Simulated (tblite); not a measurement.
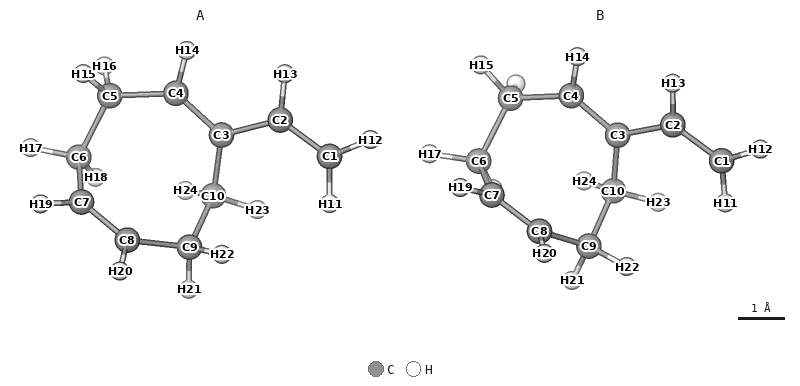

Two geometries of C10H14, drawn at one scale. One is the start of a relaxation, the other its converged end. A ball-and-stick model, seen face on.

Theory: tblite, GFN2-xTB geometry optimisation, gas phase. 

### Which geometry has the lower energy?

Structure B is the relaxed one. The largest moves after the best rigid fit, 0.70 Å, are those of H19 and H20. By element the largest moves are H 0.70 Å, C 0.36 Å. Among the contacts that change: C1–C2 1.349 → 1.329 Å, C3–C4 1.357 → 1.338 Å, C2–H13 1.102 → 1.084 Å, C7–C8 1.342 → 1.324 Å. Bond angles that change, for instance: C4–C5–C6 120.7° → 115.3°, H23–C10–H24 102.0° → 107.0°, C3–C4–C5 131.9° → 127.6°. Groups turn about C4–C5 by about 30°, C8–C9 by about 25°, C9–C10 by about 20°. After 111 geometry steps the energy has fallen by 0.165 eV.

The GFN2-xTB geometry optimisation behind this (24 atoms in its input) took 0.77 s of wall time on one thread of Arm Neoverse V2, with a peak memory of 0.18 GiB. The host was shared with other jobs, which can slow a run.
